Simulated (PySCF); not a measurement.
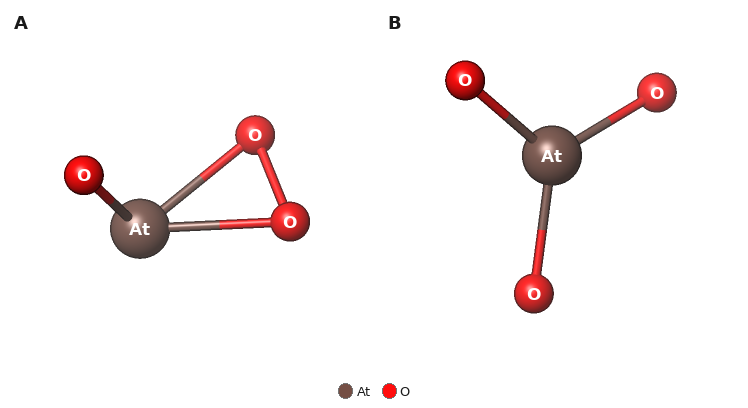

2 stationary structures of one formula. The species has charge +1 and is a spin singlet. Geometries: PBE0/def2-TZVP with core potentials. Electronic energies: PBE0/def2-TZVP with core potentials (PySCF 2.14.0), without zero-point energy.

Which structure is the most stable?

Answer. A is lowest (Cs, a minimum); B lies 215.8 kJ/mol above it (D3h, a minimum).

Run times: of two timed runs behind this (inputs of 4 atoms), the shorter took 22 s of wall time and the longer 53 s, on 4 threads of Arm Neoverse V1 (where recorded). Some hosts were shared with other jobs.
